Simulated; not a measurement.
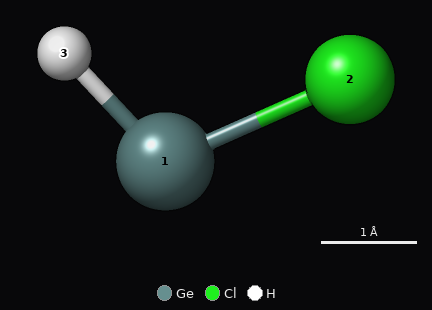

**Figure 1.** The starting structure (ball-and-stick view, seen at a tilt; atoms are numbered from 1 in the order of the input). Sticks mark near contacts.

**Geometry relaxation, with input and output: GeHCl**

The run: geometry relaxation of GeHCl. Method and program: r2SCAN/def2-SVP, RKS.

Figures and captions count atoms from 1; the log counts them from 0 in places.

**Input file**
```yaml
crystal:
  periodic: [false, false, false]
  atoms:
    - {symbol: Ge, position_ang: [0.075400, -0.151000, 0.908100]}
    - {symbol: Cl, position_ang: [1.243000, -1.956900, 0.623300]}
    - {symbol: H, position_ang: [1.043200, 0.969100, 1.399300]}
basis:
  gaussian: {orbitals: def2-SVP}
hamiltonian: {xc: {name: r2SCAN}}
relax: {}
```

Launch command:
```bash
dft run input.yaml --threads 1 --pin off --max-ram 3480MiB --events-out events.jsonl --progress --plain --runs-dir runs
```

**The program's output**
```
The last accepted step is kept in runs//last_step.txt (removed where the run ends without a failure and the disk answers)
Functional definition: r2SCAN
  name "r2SCAN"
  parameter k0 = 0.174
  parameter k1 = 0.065
  parameter a1 = 4.9479
  exchange = r2scan_x(k0 = k0, k1 = k1, a1 = a1)
  correlation = r2scan_c
604 factors; their error is unknown
mean field evaluation 1: about -69044.8014 eV, gradient 1.5e1 eV
mean field evaluation 2: about -69044.4617 eV, gradient 2.0e1 eV
mean field evaluation 4: about -69045.2257 eV, gradient 9.9e-1 eV
mean field evaluation 8: about -69045.1817 eV, gradient 4.9e-2 eV
mean field evaluation 16: about -69045.1817 eV, gradient 7.2e-6 eV
mean field -69045.18166656 eV, -2537.3636257412 hartree, gradient 7.2e-6 eV, S^2 0.000000; 0 other end points of the search recorded, 0 dependent functions left out
the calculation of the forces begins
reference -69045.18167321 eV, -2537.3636259855 hartree; 25, 25 occupied and 30, 30 virtual orbitals, 604 factors
relax step   1: F+E_penalty+E_count = -69045.18166656 eV  Δ(F+E_penalty+E_count) = +0.000e0 eV  max|allowed force component| = 1.594e0 eV/Å  Δτ_max = 0.0000 Å  (26 SCF iters, accepted)
these checks for a lower state are left out or cut short: starts, cluster_reference, orbital_swaps, neighbouring_geometries, increment
604 factors; their error is unknown
mean field -69045.30635148 eV, -2537.3682078274 hartree, gradient 6.0e-5 eV, S^2 0.000000; 0 other end points of the search recorded, 0 dependent functions left out
the calculation of the forces begins
reference -69045.30635815 eV, -2537.3682080725 hartree; 25, 25 occupied and 30, 30 virtual orbitals, 604 factors
relax step   2: F+E_penalty+E_count = -69045.30635148 eV  Δ(F+E_penalty+E_count) = -1.247e-1 eV  max|allowed force component| = 7.530e-1 eV/Å  Δτ_max = 0.1948 Å  (31 SCF iters, accepted)
these checks for a lower state are left out or cut short: starts, cluster_reference, orbital_swaps, neighbouring_geometries, increment
604 factors; their error is unknown
mean field -69045.33457008 eV, -2537.3692448417 hartree, gradient 1.4e-5 eV, S^2 0.000000; 0 other end points of the search recorded, 0 dependent functions left out
the calculation of the forces begins
reference -69045.33457672 eV, -2537.3692450856 hartree; 25, 25 occupied and 30, 30 virtual orbitals, 604 factors
relax step   3: F+E_penalty+E_count = -69045.33457008 eV  Δ(F+E_penalty+E_count) = -2.822e-2 eV  max|allowed force component| = 8.402e-2 eV/Å  Δτ_max = 0.0659 Å  (29 SCF iters, accepted)
these checks for a lower state are left out or cut short: starts, cluster_reference, orbital_swaps, neighbouring_geometries, increment
604 factors; their error is unknown
mean field evaluation 32: about -69045.3809 eV, gradient 4.5e-1 eV
mean field -69045.33552032 eV, -2537.3692797625 hartree, gradient 5.8e-5 eV, S^2 0.000000; 0 other end points of the search recorded, 0 dependent functions left out
the calculation of the forces begins
reference -69045.33552696 eV, -2537.3692800065 hartree; 25, 25 occupied and 30, 30 virtual orbitals, 604 factors
relax step   4: F+E_penalty+E_count = -69045.33552032 eV  Δ(F+E_penalty+E_count) = -9.502e-4 eV  max|allowed force component| = 1.675e-2 eV/Å  Δτ_max = 0.0124 Å  (26 SCF iters, accepted)
these checks for a lower state are left out or cut short: starts, cluster_reference, orbital_swaps, neighbouring_geometries, increment
604 factors; their error is unknown
mean field -69045.33554414 eV, -2537.3692806376 hartree, gradient 4.3e-5 eV, S^2 0.000000; 0 other end points of the search recorded, 0 dependent functions left out
the calculation of the forces begins
reference -69045.33555077 eV, -2537.3692808816 hartree; 25, 25 occupied and 30, 30 virtual orbitals, 604 factors
relax step   5: F+E_penalty+E_count = -69045.33554414 eV  Δ(F+E_penalty+E_count) = -2.381e-5 eV  max|allowed force component| = 3.245e-3 eV/Å  Δτ_max = 0.0020 Å  (20 SCF iters, accepted)
```

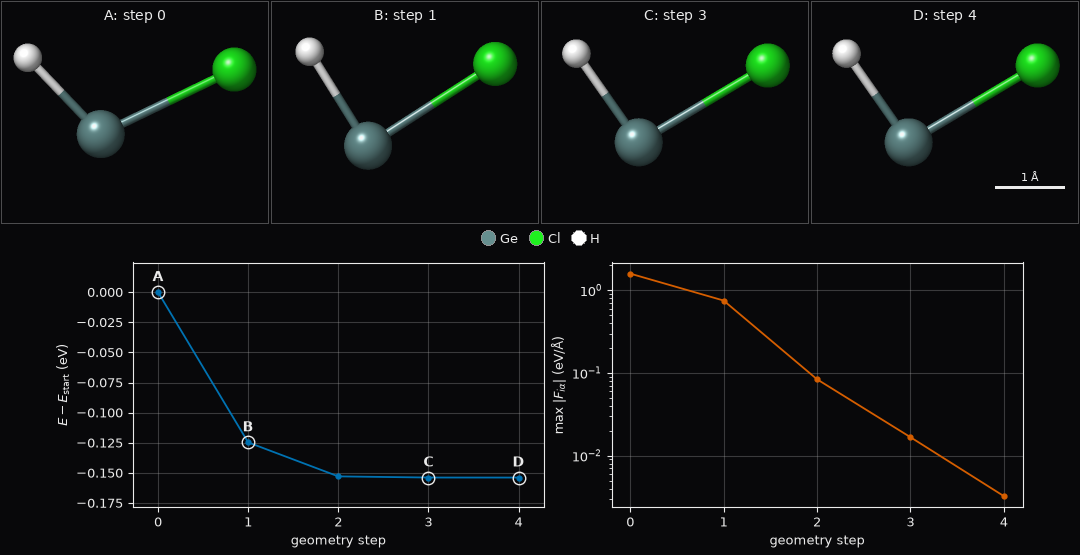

**Figure 2.** Frames of the relaxation (ball-and-stick view, seen on its broad side) above the curves, on which the letters mark them (the first geometry is step 0 here and step 1 in the log).

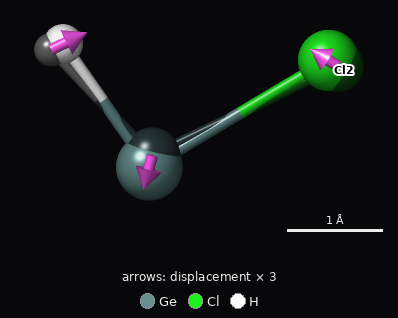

**Figure 3.** Start (faint) and end (solid) with the displacements as pink arrows, magnified 3 times (ball-and-stick view, seen on its broad side). The two geometries are laid on each other by the best rigid fit. H3 moves most after the best rigid fit: 0.14 Å. Largest moves by element: H 0.14 Å, Ge 0.13 Å, Cl 0.12 Å. Among the contacts that change: Ge1–H3 1.560 → 1.602 Å, Ge1–Cl2 2.169 → 2.196 Å. Among the angles that change: Cl2–Ge1–H3 107.8° → 94.1°. The energy falls by 0.154 eV in 4 geometry steps. The largest force component goes from 1.6 to 0.0032 eV/Å. (Atoms are counted from 1 in the order of the input.)

```
604 factors; their error is unknown
mean field -69045.33554414 eV, -2537.3692806376 hartree, gradient 4.3e-5 eV, S^2 0.000000; 1 other end points of the search recorded, 0 dependent functions left out
the calculation of the forces begins
reference -69045.33555077 eV, -2537.3692808816 hartree; 25, 25 occupied and 30, 30 virtual orbitals, 604 factors
Total energy: -69045.33555077 eV, -2537.3692808816 hartree
Atom 0 at    -0.047059    -0.131364     0.890791 Å, force    -0.000365     0.003245     0.000834 eV/Å
Atom 1 at     1.289184    -1.858226     0.659308 Å, force     0.001658    -0.002067    -0.000266 eV/Å
Atom 2 at     1.119476     0.850790     1.380601 Å, force    -0.001293    -0.001177    -0.000568 eV/Å
Dipole moment:    -0.197005     0.268403     0.037965 e Å
```

**Trajectory as extended XYZ (Å, eV, eV/Å), 5 frames, from step=1 to step=5**
```
3
Properties=species:S:1:pos:R:3:forces:R:3 step=1 energy=-69045.18167
Ge    0.0754   -0.1510    0.9081   -1.5939  -0.0389  -0.3071
Cl    1.2430   -1.9569    0.6233    0.5990  -0.0253   0.1043
H     1.0432    0.9691    1.3993    0.9949   0.0642   0.2028
3
Properties=species:S:1:pos:R:3:forces:R:3 step=2 energy=-69045.30635
Ge   -0.0967   -0.1267    0.8828    0.7530   0.0825   0.1629
Cl    1.3063   -1.8214    0.6727   -0.2267  -0.0361  -0.0522
H     1.1520    0.8093    1.3751   -0.5264  -0.0464  -0.1108
3
Properties=species:S:1:pos:R:3:forces:R:3 step=3 energy=-69045.33457
Ge   -0.0431   -0.1337    0.8909    0.0425   0.0094   0.0105
Cl    1.2875   -1.8697    0.6558   -0.0162   0.0746   0.0177
H     1.1172    0.8646    1.3840   -0.0263  -0.0840  -0.0282
3
Properties=species:S:1:pos:R:3:forces:R:3 step=4 energy=-69045.33552
Ge   -0.0464   -0.1321    0.8907    0.0020   0.0168   0.0050
Cl    1.2887   -1.8594    0.6589    0.0066  -0.0015   0.0008
H     1.1193    0.8527    1.3811   -0.0086  -0.0153  -0.0058
3
Properties=species:S:1:pos:R:3:forces:R:3 step=5 energy=-69045.33554
Ge   -0.0471   -0.1314    0.8908   -0.0004   0.0032   0.0008
Cl    1.2892   -1.8582    0.6593    0.0017  -0.0021  -0.0003
H     1.1195    0.8508    1.3806   -0.0013  -0.0012  -0.0006
```

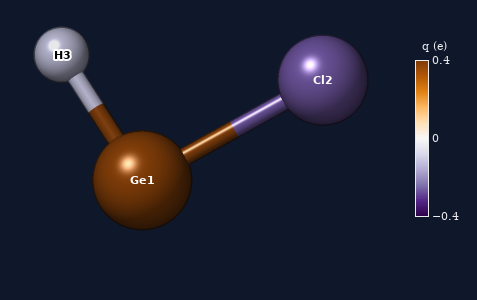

**Figure 4.** Mulliken charges, as the colour of each atom (ball-and-stick view, seen on its broad side; atoms are numbered from 1 in the order of the input). By element: Ge +0.38, Cl −0.27 and H −0.11 e.

**Key numbers**

```tsv
quantity	value
outcome	converged
total energy	−2537.369281 hartree
basis functions	55
largest force	0.003 eV/Å
SCF solution under orbital rotations	stable
dipole moment	1.61 D
hardware	1 thread of Arm Neoverse V2, 24 GiB of memory available, shared host
wall time	9.6 s
peak memory	0.11 GiB
```
